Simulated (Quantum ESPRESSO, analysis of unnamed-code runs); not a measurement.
## Vibrations at B_Si in SiC (F-43m) from displaced atoms (Quantum ESPRESSO)

Aim: the highest vibrational modes at B_Si in SiC (F-43m), charge −1, from forces under small displacements. Model: a cell of 128 host atoms with 1 Si taken out and 1 B put in.

Method: Quantum ESPRESSO plane-wave DFT, PBE, GBRV 1.5 PBE potentials; relaxation and finite-displacement force constants of a defect supercell, in Quantum ESPRESSO 7.5.

### Step 1. The starting structure

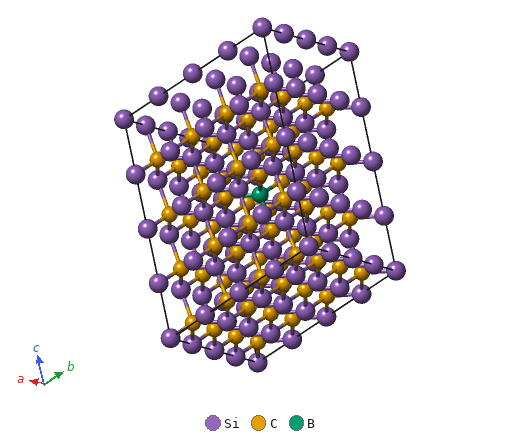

Start, viewed slightly off an axis; silicon purple, carbon orange, boron teal. Bonds to atoms that aren't drawn are left out. Some periodic images of atoms are drawn too.

The cell holds 128 atoms: 63 Si, 64 C and 1 B. Its edges and angles: a = 12.383 Å, b = 12.383 Å, c = 12.383 Å, α = 60.0°, β = 60.0°, γ = 60.0°. It derives from SiC. Nearest the centre at fractional (0.500, 0.500, 0.500): B85 at 0.03 Å, C54 at 1.90 Å, C86 at 1.90 Å, C78 at 1.90 Å, C84 at 1.94 Å, Si115 at 3.07 Å, Si79 at 3.07 Å, Si117 at 3.08 Å. The cell carries charge −1.

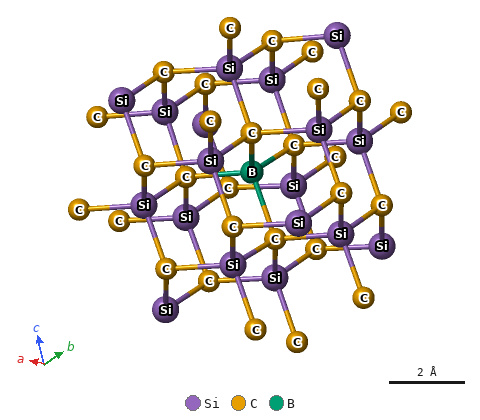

The atoms within 5 Å of the centre.

The host's cell was relaxed beforehand at this level; the supercell's shortest repeat is 12.4 Å, and it is sampled at the zone centre.

### Step 2. Relaxation

Harmonic modes want a structure without forces; the start is slightly displaced and has no symmetry.

Contents of pw.in:

```
&CONTROL
  calculation = 'relax'
  prefix = 'pwscf'
  outdir = './tmp'
  pseudo_dir = './pseudo'
  tprnfor = .true.
  disk_io = 'low'
  nstep = 90
  forc_conv_thr = 0.00047
  etot_conv_thr = 0.0001
/
&SYSTEM
  ibrav = 0
  nat = 128
  ntyp = 3
  ecutwfc = 45
  ecutrho = 360
  nbnd = 264
  occupations = 'smearing'
  smearing = 'fd'
  degauss = 0.00073499
  tot_charge = -1
  nosym = .true.
/
&ELECTRONS
  conv_thr = 1d-07
  electron_maxstep = 100
  mixing_beta = 0.5
/
&IONS
  ion_dynamics = 'bfgs'
/
ATOMIC_SPECIES
Si    28.0850 si_pbe_v1.uspp.F.UPF
C     12.0110 c_pbe_v1.2.uspp.F.UPF
B     10.8100 b_pbe_v1.4.uspp.F.UPF
CELL_PARAMETERS angstrom
   0.0000000000    8.7564028709    8.7564028709
   8.7564028709    0.0000000000    8.7564028709
   8.7564028709    8.7564028709    0.0000000000
ATOMIC_POSITIONS crystal
Si     0.0000200232   -0.0004896302    0.0004917375
C      0.0620240122    0.0612772654    0.0621971221
[... 43 atom lines left out ...]
C      0.3109741780    0.3135565946    0.5639130961
Si     0.2502426522    0.2516392623    0.7480868805
C      0.3122416791    0.3113993786    0.8126706300
[... 3 atom lines left out ...]
C      0.3119148730    0.5625713514    0.3124422828
Si     0.2519064218    0.5009270320    0.4967114252
C      0.3124609992    0.5631168517    0.5607333042
Si     0.2473706512    0.5022721442    0.7501385584
C      0.3121624982    0.5640964549    0.8098208187
[... 2 atom lines left out ...]
Si     0.2510515361    0.7512362729    0.2468652407
C      0.3131552302    0.8117868857    0.3123444276
Si     0.2504824471    0.7505969047    0.4986473994
C      0.3126478737    0.8123901926    0.5620926985
Si     0.2499028736    0.7507525330    0.7512628636
[... 12 atom lines left out ...]
C      0.5607408168    0.3131319073    0.3125644891
Si     0.5002636434    0.2500710966    0.4982175105
C      0.5637666133    0.3118153995    0.5618433397
Si     0.4978329735    0.2536880319    0.7497811341
C      0.5613227995    0.3111935371    0.8136531671
[... 2 atom lines left out ...]
Si     0.4975409289    0.5012735286    0.2486896882
C      0.5609473443    0.5631445510    0.3084828370
B      0.4978938392    0.5000975522    0.5021868787
C      0.5644091227    0.5608608967    0.5625276541
Si     0.4999459874    0.5001197934    0.7499624308
[... 3 atom lines left out ...]
Si     0.5003466187    0.7526031742    0.2473842208
C      0.5615130627    0.8148089205    0.3126928033
Si     0.4976515720    0.7527773678    0.4978713165
[... 13 atom lines left out ...]
Si     0.7508294347    0.2478505050    0.2506858880
C      0.8130428551    0.3114199444    0.3145685553
Si     0.7506774867    0.2493190376    0.4996504430
C      0.8154721552    0.3129804886    0.5603174146
Si     0.7491523093    0.2490576886    0.7505001573
[... 3 atom lines left out ...]
Si     0.7476514456    0.5013327164    0.2520115523
C      0.8149616978    0.5625721239    0.3101097478
Si     0.7476385320    0.5008961824    0.5007476354
[... 5 atom lines left out ...]
Si     0.7511925133    0.7502715113    0.2463937660
[... 4 atom lines left out ...]
C      0.8126001789    0.8104282692    0.8125991414
K_POINTS gamma
```

On the command line:

```console
OMP_NUM_THREADS=1 mpirun -n 4 pw.x -in pw.in > pw.out
```

What it wrote:

```text
[shortened: banners, details of potentials and solvers, and blank lines are left out]
     gamma-point specific algorithms are used
     one sub-group per band group will be used
     scalapack distributed-memory algorithm (size of sub-group:  2*  2 procs)
     bravais-lattice index     =            0
     lattice parameter (alat)  =      23.4013  a.u.
     unit-cell volume          =    9061.5773 (a.u.)^3
     number of atoms/cell      =          128
     number of atomic types    =            3
     number of electrons       =       512.00
     number of Kohn-Sham states=          264
     kinetic-energy cutoff     =      45.0000  Ry
     charge density cutoff     =     360.0000  Ry
     scf convergence threshold =      1.0E-07
     mixing beta               =       0.5000
     number of iterations used =            8  plain     mixing
     energy convergence thresh.=      1.0E-04
     force convergence thresh. =      4.7E-04
     Exchange-correlation=  SLA  PW   PBX  PBC
                           (   1   4   3   4   0   0   0)
     nstep                     =           90
     crystal axes: (cart. coord. in units of alat)
               a(1) = (   0.000000   0.707107   0.707107 )
               a(2) = (   0.707107   0.000000   0.707107 )
               a(3) = (   0.707107   0.707107   0.000000 )
     PseudoPot. # 1 for Si read from file:
     si_pbe_v1.uspp.F.UPF
     Pseudo is Ultrasoft + core correction, Zval =  4.0
[...]
PseudoPot. # 2 for C  read from file:
     c_pbe_v1.2.uspp.F.UPF
     Pseudo is Ultrasoft + core correction, Zval =  4.0
     PseudoPot. # 3 for B  read from file:
     b_pbe_v1.4.uspp.F.UPF
     Pseudo is Ultrasoft + core correction, Zval =  3.0
     atomic species   valence    mass     pseudopotential
     Si                4.00    28.08500     Si( 1.00)
     C                 4.00    12.01100     C ( 1.00)
     B                 3.00    10.81000     B ( 1.00)
     No symmetry found
     site n.     atom                  positions (alat units)
         1        Si     tau(   1) = (   0.0000015   0.0003619  -0.0003321  )
         2        C      tau(   2) = (   0.0873096   0.0878376   0.0871872  )
         3        Si     tau(   3) = (   0.1768495   0.1784001  -0.0005962  )
         4        C      tau(   4) = (   0.2644135   0.2657584   0.0888206  )
[...]
number of k points=     1  Fermi-Dirac smearing, width (Ry)=  0.0007
                       cart. coord. in units 2pi/alat
        k(    1) = (   0.0000000   0.0000000   0.0000000), wk =   2.0000000
     Dense  grid:   522466 G-vectors     FFT dimensions: ( 144, 144, 144)
     Smooth grid:   184490 G-vectors     FFT dimensions: ( 100, 100, 100)
     starting charge     510.9548, renormalised to     512.0000
     Self-consistent Calculation
     iteration #  1     ecut=    45.00 Ry     beta= 0.50
     total energy              =   -1340.31228911 Ry
     estimated scf accuracy    <      27.29747065 Ry
     iteration #  2     ecut=    45.00 Ry     beta= 0.50
     total energy              =   -1346.67779695 Ry
     estimated scf accuracy    <       1.03503183 Ry
     iteration #  3     ecut=    45.00 Ry     beta= 0.50
     total energy              =   -1346.69562560 Ry
     estimated scf accuracy    <       0.29281638 Ry
[...]
c_bands:  2 eigenvalues not converged
[...]
c_bands:  1 eigenvalues not converged
[...]
c_bands:  1 eigenvalues not converged
[...]
[... 71 further cycles ...]
[...]
estimated scf accuracy    <       0.00000007 Ry
     iteration #  5     ecut=    45.00 Ry     beta= 0.50
     total energy              =   -1346.86312858 Ry
     estimated scf accuracy    <       0.00000001 Ry
     iteration #  6     ecut=    45.00 Ry     beta= 0.50
     total energy              =   -1346.86312858 Ry
     estimated scf accuracy    <          1.3E-09 Ry
     iteration #  7     ecut=    45.00 Ry     beta= 0.50
     End of self-consistent calculation
          k = 0.0000 0.0000 0.0000 ( 22956 PWs)   bands (ev):
    -6.0270  -4.8833  -4.8577  -4.8576  -4.8575  -4.8491  -4.8491  -4.8489
    -4.7723  -4.4569  -4.4568  -4.4365  -4.4363  -4.4361  -4.3241  -3.0509
    -3.0508  -3.0503  -3.0502  -3.0501  -3.0427  -3.0426  -3.0426  -3.0111
    -3.0109  -3.0107  -2.9538  -2.5060  -2.5058  -2.5057  -2.4902  -2.1516
[...]
the Fermi energy is    10.0329 ev
!    total energy              =   -1346.86312858 Ry
     estimated scf accuracy    <          2.4E-10 Ry
     smearing contrib. (-TS)   =       0.00000000 Ry
     internal energy E=F+TS    =   -1346.86312858 Ry
     The total energy is F=E-TS. E is the sum of the following terms:
     one-electron contribution =     347.98573722 Ry
     hartree contribution      =     151.54913822 Ry
     xc contribution           =    -517.72400173 Ry
     ewald contribution        =   -1328.67400229 Ry
     convergence has been achieved in   7 iterations
     Forces acting on atoms (cartesian axes, Ry/au):
     atom    1 type  1   force =     0.00007636   -0.00003369    0.00012642
     atom    2 type  2   force =    -0.00006062   -0.00022113    0.00016261
     atom    3 type  1   force =    -0.00004735   -0.00018279    0.00014510
     atom    4 type  2   force =    -0.00007937   -0.00013166    0.00023773
[...]
Total force =     0.002916     Total SCF correction =     0.000042
     Energy error            =      2.0E-05 Ry
     Gradient error          =      4.8E-04 Ry/Bohr
     number of scf cycles    =  11
     number of bfgs steps    =  10
     energy             old  =   -1346.8631080793 Ry
     energy             new  =   -1346.8631285789 Ry
     CASE: energy            _new < energy            _old
     new trust radius        =       0.0014915879 bohr
     new conv_thr            =       0.0000000010 Ry
ATOMIC_POSITIONS (crystal)
Si              -0.0000002251       -0.0001712239       -0.0001007563
C                0.0625097542        0.0623179001        0.0624260634
Si              -0.0000545925       -0.0002446169        0.2501194542
C                0.0625272070        0.0623672381        0.3123646091
[...]
Self-consistent Calculation
     iteration #  1     ecut=    45.00 Ry     beta= 0.50
     total energy              =   -1346.86313823 Ry
     estimated scf accuracy    <       0.00000775 Ry
     iteration #  2     ecut=    45.00 Ry     beta= 0.50
     total energy              =   -1346.86313903 Ry
     estimated scf accuracy    <       0.00000127 Ry
     iteration #  3     ecut=    45.00 Ry     beta= 0.50
     total energy              =   -1346.86313930 Ry
     estimated scf accuracy    <       0.00000056 Ry
     iteration #  4     ecut=    45.00 Ry     beta= 0.50
     total energy              =   -1346.86313939 Ry
     estimated scf accuracy    <       0.00000004 Ry
     iteration #  5     ecut=    45.00 Ry     beta= 0.50
     total energy              =   -1346.86313940 Ry
     estimated scf accuracy    <          8.4E-09 Ry
     iteration #  6     ecut=    45.00 Ry     beta= 0.50
     End of self-consistent calculation
          k = 0.0000 0.0000 0.0000 ( 22956 PWs)   bands (ev):
    -6.0271  -4.8841  -4.8578  -4.8578  -4.8577  -4.8492  -4.8490  -4.8490
    -4.7721  -4.4569  -4.4568  -4.4362  -4.4362  -4.4361  -4.3239  -3.0509
    -3.0508  -3.0502  -3.0501  -3.0500  -3.0427  -3.0426  -3.0425  -3.0112
    -3.0111  -3.0111  -2.9540  -2.5061  -2.5059  -2.5058  -2.4903  -2.1521
[...]
the Fermi energy is    10.0325 ev
!    total energy              =   -1346.86313940 Ry
     estimated scf accuracy    <          8.8E-10 Ry
     smearing contrib. (-TS)   =       0.00000000 Ry
     internal energy E=F+TS    =   -1346.86313940 Ry
     The total energy is F=E-TS. E is the sum of the following terms:
     one-electron contribution =     347.98808769 Ry
     hartree contribution      =     151.54781120 Ry
     xc contribution           =    -517.72399943 Ry
     ewald contribution        =   -1328.67503886 Ry
     convergence has been achieved in   6 iterations
     Forces acting on atoms (cartesian axes, Ry/au):
     atom    1 type  1   force =     0.00005790   -0.00009306    0.00006870
     atom    2 type  2   force =    -0.00005763   -0.00013986    0.00006931
     atom    3 type  1   force =    -0.00004678   -0.00016399    0.00015478
     atom    4 type  2   force =    -0.00009451   -0.00005099    0.00014646
[...]
Total force =     0.001987     Total SCF correction =     0.000069
     Energy error            =      1.1E-05 Ry
     Gradient error          =      3.2E-04 Ry/Bohr
     bfgs converged in  12 scf cycles and  11 bfgs steps
     (criteria: energy <  1.0E-04 Ry, force <  4.7E-04 Ry/Bohr)
     End of BFGS Geometry Optimization
     Final energy             =   -1346.8631394020 Ry
Begin final coordinates
ATOMIC_POSITIONS (crystal)
Si              -0.0000002251       -0.0001712239       -0.0001007563
C                0.0625097542        0.0623179001        0.0624260634
Si              -0.0000545925       -0.0002446169        0.2501194542
C                0.0625272070        0.0623672381        0.3123646091
[...]
End final coordinates
   JOB DONE.
```

Wall time 12 min (4 MPI ranks of Intel Xeon 6975P-C (Granite Rapids), shared host); peak memory 4.1 GiB; 46 min of CPU time.

Relaxation path:

```tsv
step	energy less that of the first step (eV)
0	0.0000
1	-1.0232
2	-1.3680
3	-1.4837
4	-1.5358
5	-1.5460
6	-1.5495
7	-1.5509
8	-1.5516
9	-1.5520
10	-1.5523
11	-1.5524
```

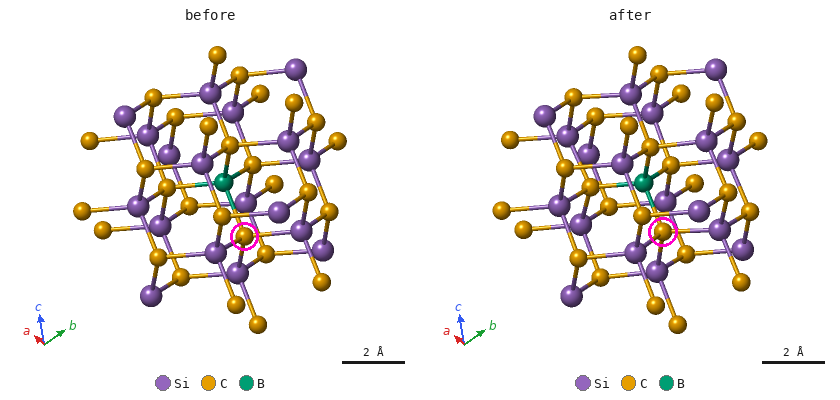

Before and after: the atoms that start within 5 Å of the centre. C84, which moves most, is ringed if it is among them.

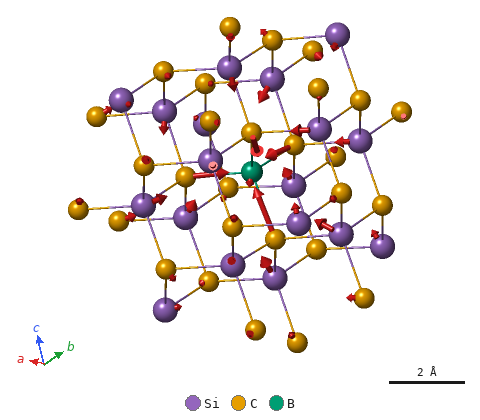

Displacements in the relaxation near the centre, exaggerated; the longest in the cell stands for 0.16 Å.

The atoms that moved most (Å):

```tsv
atom	dx	dy	dz	length
C84	0.096	0.117	-0.062	0.164
C86	-0.057	-0.089	-0.072	0.127
C78	0.079	-0.077	0.064	0.127
C54	-0.062	0.083	0.064	0.122
Si91	-0.008	0.054	-0.061	0.082
Si83	0.033	0.066	0.016	0.076
Si93	-0.042	0.044	-0.038	0.072
Si55	-0.059	0.013	0.037	0.071
```

First to last step the energy falls by 1.552 eV; the largest move, 0.16 Å, is that of C84.

### Step 3. Displaced atoms

Forces at +u and −u give one row of force constants by a central difference; the threshold is tighter, since small differences of forces are read.

5 atoms, the light atom and those nearest to it (C54, C78, C84, B85 and C86) are moved by ±0.015 Å along x, y and z, one at a time: 30 runs. The first:

Contents of pw.in:

```
&CONTROL
  calculation = 'scf'
  prefix = 'pwscf'
  outdir = './tmp'
  pseudo_dir = './pseudo'
  tprnfor = .true.
  disk_io = 'low'
/
&SYSTEM
  ibrav = 0
  nat = 128
  ntyp = 3
  ecutwfc = 45
  ecutrho = 360
  nbnd = 264
  occupations = 'smearing'
  smearing = 'fd'
  degauss = 0.00073499
  tot_charge = -1
  nosym = .true.
/
&ELECTRONS
  conv_thr = 3d-09
  electron_maxstep = 100
  mixing_beta = 0.5
  startingpot = 'file'
  startingwfc = 'file'
/
ATOMIC_SPECIES
Si    28.0850 si_pbe_v1.uspp.F.UPF
C     12.0110 c_pbe_v1.2.uspp.F.UPF
B     10.8100 b_pbe_v1.4.uspp.F.UPF
CELL_PARAMETERS angstrom
   0.0000000000    8.7564028709    8.7564028709
   8.7564028709    0.0000000000    8.7564028709
   8.7564028709    8.7564028709    0.0000000000
ATOMIC_POSITIONS crystal
Si    -0.0000002251   -0.0001712239   -0.0001007563
C      0.0625097542    0.0623179001    0.0624260634
[... 51 atom lines left out ...]
C      0.3235720232    0.5593305594    0.5591021097
[... 23 atom lines left out ...]
C      0.5585087438    0.3243612194    0.5583091340
[... 5 atom lines left out ...]
C      0.5585918436    0.5584491506    0.3241785609
B      0.5000299712    0.4999672932    0.4997522273
C      0.5585417321    0.5585553167    0.5582859835
Si     0.5003576318    0.5003402442    0.7454114862
[... 40 atom lines left out ...]
C      0.8125596445    0.8124732960    0.8124475040
K_POINTS gamma
```

What it wrote:

```text
[shortened: banners, details of potentials and solvers, and blank lines are left out]
[banner, memory and clock lines left out]
     gamma-point specific algorithms are used
     one sub-group per band group will be used
     bravais-lattice index     =            0
     lattice parameter (alat)  =      23.4013  a.u.
     unit-cell volume          =    9061.5773 (a.u.)^3
     number of atoms/cell      =          128
     number of atomic types    =            3
     number of electrons       =       512.00
     number of Kohn-Sham states=          264
     kinetic-energy cutoff     =      45.0000  Ry
     charge density cutoff     =     360.0000  Ry
     scf convergence threshold =      3.0E-09
     mixing beta               =       0.5000
     number of iterations used =            8  plain     mixing
     Exchange-correlation=  SLA  PW   PBX  PBC
                           (   1   4   3   4   0   0   0)
     crystal axes: (cart. coord. in units of alat)
[...]
The initial density is read from file :
     ./tmp/pwscf.save/charge-density
     Self-consistent Calculation
     iteration #  1     ecut=    45.00 Ry     beta= 0.50
     total energy              =   -1346.86054400 Ry
     estimated scf accuracy    <       0.00851617 Ry
     iteration #  2     ecut=    45.00 Ry     beta= 0.50
[...]
total energy              =   -1346.86296450 Ry
     estimated scf accuracy    <          8.2E-09 Ry
     iteration #  9     ecut=    45.00 Ry     beta= 0.50
[...]
k = 0.0000 0.0000 0.0000 ( 22956 PWs)   bands (ev):
    -6.0271  -4.8839  -4.8581  -4.8578  -4.8573  -4.8497  -4.8491  -4.8488
[...]
the Fermi energy is    10.0289 ev
!    total energy              =   -1346.86296450 Ry
     estimated scf accuracy    <          1.5E-09 Ry
[...]
convergence has been achieved in   9 iterations
     Forces acting on atoms (cartesian axes, Ry/au):
     atom    1 type  1   force =     0.00003183   -0.00009497    0.00006802
[...]
Total force =     0.014612     Total SCF correction =     0.000082
```

Elapsed: 65 s, on 4 MPI ranks; peak memory 3.2 GiB.

Force on B85 when it is itself moved (eV/Å):

```tsv
move	Fx	Fy	Fz
−x	0.2259	-0.0013	-0.0029
+x	-0.2266	-0.0013	-0.0027
−y	-0.0004	0.2250	-0.0029
+y	-0.0004	-0.2275	-0.0027
−z	-0.0005	-0.0014	0.2234
+z	-0.0003	-0.0012	-0.2290
```

The 30 runs took 32 min together.

### Step 4. The modes

The force constants among the moved atoms are symmetrised, corrected on the diagonal by the sum over all atoms, weighted by the masses and diagonalised.

Frequencies (cm⁻¹): 507, 507, 507, 641, 641, 641, 691, 699, 699, 699, 756, 757, 804, 804, 804.

The highest, neighbours within 1.3 cm⁻¹ together:

```tsv
mode (cm⁻¹)	modes	mostly on	share
804	3	4 C atoms	0.78
757	2	4 C atoms	1.00
699	3	4 C atoms	1.00
691	1	4 C atoms	1.00
641	3	4 C atoms	0.75
```

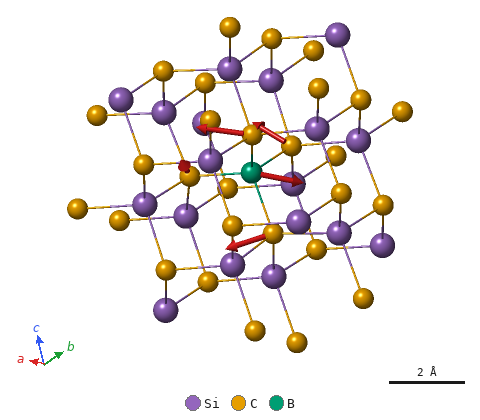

Displacements in the mode at 804 cm⁻¹; arrows are exaggerated.

With one mass changed (modes that lie mostly on that atom and can be followed):

```tsv
atom	new mass (u)	mode (cm⁻¹)	with the new mass (cm⁻¹)	old over new
B85	10.013	507	517	0.981
B85	10.013	507	517	0.981
B85	10.013	507	517	0.981
```

### Step 5. Outcome

```yaml
atoms_displaced: 5
highest_modes: 804 (3 modes), 757 (2 modes), 699 (3 modes), 691 cm⁻¹
highest_mode_lies_on: 4 C atoms, share 0.78
```

**Reading.** The highest mode lies at 804 cm⁻¹, with a share of 0.78 on 4 C atoms. In the relaxed cell the nearest neighbours of B85 are C84 at 1.78 Å, C54 at 1.78 Å and C78 at 1.78 Å. A mass of 10.01 u on B85 moves the 507 cm⁻¹ mode to 517 cm⁻¹, a ratio of 0.981 against 0.962 for the atom alone on a fixed wall. The host's spectrum isn't part of this session; modes inside it are discrete here only because the other atoms are held. The runs told in this session's steps took 44 min of wall time together, on 4 MPI ranks. Limits: harmonic modes at zero temperature, one cell at the zone centre, and PBE's own bond lengths, which move frequencies by a few per cent; hydrogen in a bridge or a short hydrogen bond is strongly anharmonic, and modes on the outer displaced atoms depend on the cut.

[Logs are printed without paths, hosts, clocks, repeated set-up lines and the standing remarks that a program may print on its own settings, such as how far it seeks lower states.]

[Hosts, paths, dates, database ids (printed as entryN), source tags and the programs' standing remarks are cut or masked in the printed files.]
